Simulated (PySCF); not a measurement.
# CsNa (NaCs): CCSD(T)/def2-TZVPPD (core potential)

What is the vertical ionisation energy of CsNa (NaCs) at CCSD(T)/def2-TZVPPD (core potential)? 

Program for the calculation: PySCF 2.14.0.

5 further runs of the same task are left out: 5 set aside as unsound or not needed.

### Step 1. The structure to begin with

The species is CsNa (2 atoms), meant as a singlet with charge 0. SMILES: `[Na][Cs]`. Geometry: relaxed at PBE0-D4/def2-TZVP.

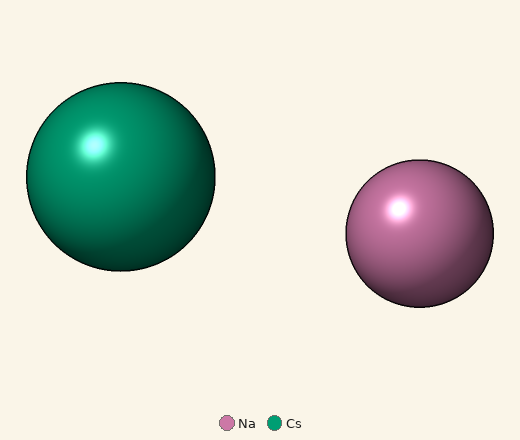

The structure, seen from a chosen angle (sodium pink, caesium teal).

### Step 2. The energy at CCSD(T)/def2-TZVPPD (core potential)

input.py reads:

```python
from pyscf import gto, scf, cc

system = gto.M(
    atom='''
Na       0.000000       0.000000      -0.259290
Cs       0.000000       0.000000       3.645610
''',
    verbose=3,
    basis='def2-tzvppd',
    ecp={'Cs': 'def2-svp'},
    charge=0,
    max_memory=1860,
)

mf = scf.RHF(system)
mf.conv_tol = 1e-10
mf.kernel()
if not mf.converged:
    mf = mf.newton().run(mf.mo_coeff, mf.mo_occ)

mycc = cc.CCSD(mf, frozen=1)
mycc.kernel()
e_t = mycc.ccsd_t()
e_tot = mycc.e_tot + e_t
print('E = %.10f Eh' % e_tot)
```

Command:

```sh
$ OMP_NUM_THREADS=1 python input.py
```

What it wrote:

```text
converged SCF energy = -181.703842294009
E(CCSD) = -182.0502673155931  E_corr = -0.3464250215845429
CCSD(T) correction = -0.00823839726293897
E = -182.0585057129 Eh
```

It took 13 s on 1 thread of Arm Neoverse V2, shared host; peak memory 0.3 GiB.

### Step 3. The doublet cation, same level

geometry.xyz reads:

```xyz
2

Na     0.000000     0.000000    -0.259290
Cs     0.000000     0.000000     3.645610
```

run.py reads:

```python
from pyscf import gto, scf, cc

mol = gto.Mole()
mol.atom = 'geometry.xyz'
mol.verbose = 4
mol.basis = 'def2-tzvppd'
mol.spin = 1
mol.charge = 1
mol.max_memory = 1860
mol.ecp = {'Cs': 'def2-svp'}
mol.build()

hf = scf.UHF(mol)
hf.conv_tol = 1e-10
hf.kernel()
if not hf.converged:
    hf = hf.newton().run(hf.mo_coeff, hf.mo_occ)

mycc = cc.CCSD(hf, frozen=1)
mycc.kernel()
e_t = mycc.ccsd_t()
energy = mycc.e_tot + e_t
print('E = %.10f Eh' % energy)
```

Command:

```sh
$ OMP_NUM_THREADS=1 python run.py
```

What it wrote:

```text
PySCF version 2.14.0

[INPUT] num. atoms = 2
[INPUT] num. electrons = 19
[INPUT] charge = 1
[INPUT] spin (= nelec alpha-beta = 2S) = 1
[INPUT] symmetry False subgroup None
[INPUT] Mole.unit = angstrom
[INPUT] Symbol           X                Y                Z      unit          X                Y                Z       unit  Magmom
[INPUT]  1 Na     0.000000000000   0.000000000000  -0.259290000000 AA    0.000000000000   0.000000000000  -0.489987086838 Bohr   0.0
[INPUT]  2 Cs     0.000000000000   0.000000000000   3.645610000000 AA    0.000000000000   0.000000000000   6.889204456976 Bohr   0.0

nuclear repulsion = 13.4161038390433
number of shells = 26
number of NR pGTOs = 106
number of NR cGTOs = 74
basis = def2-tzvppd
ecp = {'Cs': 'def2-svp'}

******** <class 'pyscf.scf.uhf.UHF'> ********
method = UHF
initial guess = minao
damping factor = 0
level_shift factor = 0
DIIS = <class 'pyscf.scf.diis.CDIIS'>
diis_start_cycle = 1
diis_space = 8
diis_damp = 0
SCF conv_tol = 1e-10
SCF conv_tol_grad = None
SCF max_cycles = 50
direct_scf = True
direct_scf_tol = 1e-13
number electrons alpha = 10  beta = 9
Set gradient conv threshold to 1e-05
init E= -178.295466662844
[... the frontier-level lines of each cycle are left out ...]

cycle= 1 E= -181.559924203444  delta_E= -3.26  |g|= 0.209  |ddm|= 1.37
cycle= 2 E= -181.578998814691  delta_E= -0.0191  |g|= 0.0314  |ddm|= 0.439
cycle= 3 E= -181.582907438661  delta_E= -0.00391  |g|= 0.0147  |ddm|= 0.198
cycle= 4 E= -181.584187073649  delta_E= -0.00128  |g|= 0.00713  |ddm|= 0.137
cycle= 5 E= -181.584509906661  delta_E= -0.000323  |g|= 0.00135  |ddm|= 0.107
cycle= 6 E= -181.584516733947  delta_E= -6.83e-06  |g|= 0.000402  |ddm|= 0.0137
cycle= 7 E= -181.584517501371  delta_E= -7.67e-07  |g|= 9.84e-05  |ddm|= 0.00569
cycle= 8 E= -181.584517530413  delta_E= -2.9e-08  |g|= 3.69e-05  |ddm|= 0.000545
cycle= 9 E= -181.584517536915  delta_E= -6.5e-09  |g|= 1.48e-05  |ddm|= 0.000267
cycle= 10 E= -181.584517538175  delta_E= -1.26e-09  |g|= 4.95e-06  |ddm|= 0.000121
cycle= 11 E= -181.58451753835  delta_E= -1.75e-10  |g|= 1.48e-06  |ddm|= 6.19e-05
cycle= 12 E= -181.584517538362  delta_E= -1.2e-11  |g|= 3.68e-07  |ddm|= 2.36e-05
Extra cycle  E= -181.584517538362  delta_E= -2.56e-13  |g|= 2.03e-07  |ddm|= 1.93e-06
converged SCF energy = -181.584517538362  <S^2> = 0.75019678  2S+1 = 2.0001968

******** <class 'pyscf.cc.uccsd.UCCSD'> ********
CC2 = 0
CCSD nocc = (np.int64(9), np.int64(8)), nmo = (73, 73)
frozen orbitals 1
max_cycle = 50
direct = 0
conv_tol = 1e-07
conv_tol_normt = 1e-06
diis_space = 6
diis_start_cycle = 0
diis_start_energy_diff = 1e+09
Init t2, MP2 energy = -0.298428398398787
Init E_corr(UCCSD) = -0.298428398398868
cycle = 1  E_corr(UCCSD) = -0.312397393336838  dE = -0.0139689949  norm(t1,t2) = 0.0417627
cycle = 2  E_corr(UCCSD) = -0.316331772271842  dE = -0.00393437894  norm(t1,t2) = 0.0106255
cycle = 3  E_corr(UCCSD) = -0.317087773381338  dE = -0.000756001109  norm(t1,t2) = 0.00497963
cycle = 4  E_corr(UCCSD) = -0.317226180241191  dE = -0.00013840686  norm(t1,t2) = 0.00195254
cycle = 5  E_corr(UCCSD) = -0.317117318778226  dE = 0.000108861463  norm(t1,t2) = 0.000952218
cycle = 6  E_corr(UCCSD) = -0.31712701697214  dE = -9.69819391e-06  norm(t1,t2) = 0.000264417
cycle = 7  E_corr(UCCSD) = -0.317132115982125  dE = -5.09900999e-06  norm(t1,t2) = 7.68463e-05
cycle = 8  E_corr(UCCSD) = -0.317130918593051  dE = 1.19738907e-06  norm(t1,t2) = 2.77878e-05
cycle = 9  E_corr(UCCSD) = -0.31713056980741  dE = 3.48785641e-07  norm(t1,t2) = 9.39355e-06
cycle = 10  E_corr(UCCSD) = -0.317130420325126  dE = 1.49482284e-07  norm(t1,t2) = 2.91901e-06
cycle = 11  E_corr(UCCSD) = -0.317130380650117  dE = 3.96750097e-08  norm(t1,t2) = 1.09771e-06
cycle = 12  E_corr(UCCSD) = -0.317130380350793  dE = 2.99323955e-10  norm(t1,t2) = 3.80457e-07
UCCSD converged
E(UCCSD) = -181.9016479187129  E_corr = -0.3171303803507927
UCCSD(T) correction = -0.00604782030998648
E = -181.9076957390 Eh
```

Run time: 53 s. Hardware: 1 thread of Arm Neoverse V2, shared host; peak memory 1.3 GiB.

### Step 4. Results

At CCSD(T)/def2-TZVPPD (core potential), 1 core orbital frozen:

| quantity | value |
| --- | --- |
| singlet CsNa: total energy | -182.05851 Eh |
| singlet CsNa: dipole moment (Hartree–Fock density) | 6.06 D |
| singlet CsNa: HOMO energy (Hartree–Fock orbitals) | -3.68 eV |
| singlet CsNa: LUMO energy (Hartree–Fock orbitals) | -0.07 eV |
| singlet CsNa: HOMO–LUMO gap (Hartree–Fock orbitals) | 3.62 eV |
| singlet CsNa: correlation energy (1 core orbital frozen) | -354.7 mEh |
| singlet CsNa: (T) correction | -8.24 mEh |
| singlet CsNa: T1 diagnostic | 0.016 |
| doublet cation: total energy | -181.90770 Eh |
| doublet cation: HOMO energy (Hartree–Fock orbitals) (highest over α and β) | -8.83 eV |
| doublet cation: LUMO energy (Hartree–Fock orbitals) (lowest over α and β) | -3.13 eV |
| doublet cation: correlation energy (1 core orbital frozen) | -323.2 mEh |
| doublet cation: (T) correction | -6.05 mEh |
| doublet cation: ⟨S²⟩ of the reference determinant | 0.750 |
| doublet cation: T1 diagnostic | 0.007 |
| vertical ionisation energy (to the doublet cation) | 4.104 eV |

The vertical ionisation energy comes to 4.10 eV (95 kcal/mol). The triples (singlet CsNa) make up 2.3 % of the correlation energy. The triples (doublet cation) make up 1.9 % of the correlation energy.
